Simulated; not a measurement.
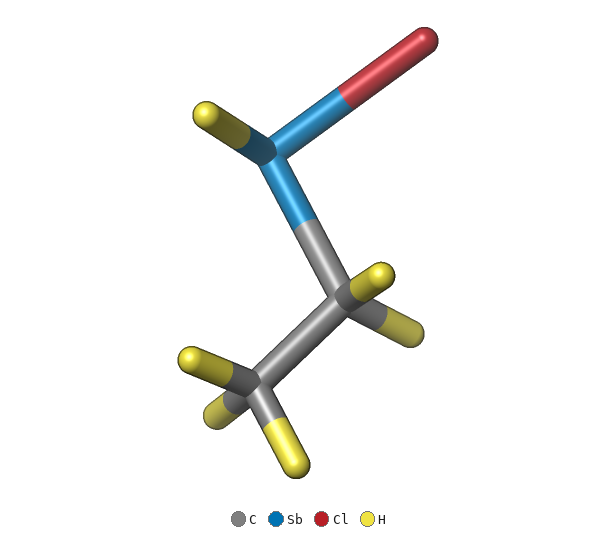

The structure as it stands in the input.

Input file:

```yaml
crystal:
  periodic: [false, false, false]
  atoms:
    - {symbol: C, position_ang: [0.254500, 1.305500, 0.043600]}
    - {symbol: C, position_ang: [-0.563600, 0.035300, 0.060900]}
    - {symbol: Sb, position_ang: [0.488000, -1.482300, -1.053700]}
    - {symbol: Cl, position_ang: [-0.798500, -3.212500, -0.142600]}
    - {symbol: H, position_ang: [0.335100, 1.684000, -1.034900]}
    - {symbol: H, position_ang: [1.205000, 1.232500, 0.496000]}
    - {symbol: H, position_ang: [-0.328000, 2.126300, 0.601100]}
    - {symbol: H, position_ang: [-0.650400, -0.279000, 1.106200]}
    - {symbol: H, position_ang: [-1.556100, 0.193700, -0.357800]}
    - {symbol: H, position_ang: [1.697100, -1.654700, 0.284000]}
basis:
  gaussian: {orbitals: def2-SVP}
hamiltonian: {xc: pbe, dispersion: d4}
relax: {f_tol: 0.03, max_steps: 200}
```

What the program printed (its end):

```
mean field -21218.88516926 eV, -779.7796472932 hartree, gradient 2.1e-5 eV, S^2 0.000000; 1 other end points of the search recorded, 0 dependent functions left out
the calculation of the forces begins
reference -21218.88520333 eV, -779.7796485454 hartree; 29, 29 occupied and 73, 73 virtual orbitals, 1175 factors
Total energy: -21219.11839892 eV, -779.7882183254 hartree
Atom 0 at     0.227777     1.372290     0.041942 Å, force    -0.002940     0.004100     0.005547 eV/Å
Atom 1 at    -0.553185     0.060132     0.075213 Å, force     0.016765     0.001176    -0.006010 eV/Å
Atom 2 at     0.487890    -1.544406    -1.027665 Å, force    -0.006735    -0.011341     0.008826 eV/Å
Atom 3 at    -0.846848    -3.330636    -0.108073 Å, force     0.001753     0.008116     0.002667 eV/Å
Atom 4 at     0.379547     1.745893    -0.992712 Å, force     0.009158    -0.005000    -0.004957 eV/Å
Atom 5 at     1.229264     1.273396     0.511117 Å, force    -0.008407    -0.000541    -0.000006 eV/Å
Atom 6 at    -0.309652     2.173608     0.592238 Å, force    -0.004289    -0.003484     0.009521 eV/Å
Atom 7 at    -0.701661    -0.324475     1.103502 Å, force    -0.008859     0.002733    -0.008271 eV/Å
Atom 8 at    -1.552316     0.157909    -0.395990 Å, force    -0.002520     0.000531     0.003238 eV/Å
Atom 9 at     1.722284    -1.634910     0.203228 Å, force     0.006074     0.003712    -0.010555 eV/Å
Dipole moment:     0.180532     0.541864    -0.126071 e Å
```

The calculation behind this (10 atoms in its input) took 4.1 s on 4 threads (processor not recorded). The program was a development build.
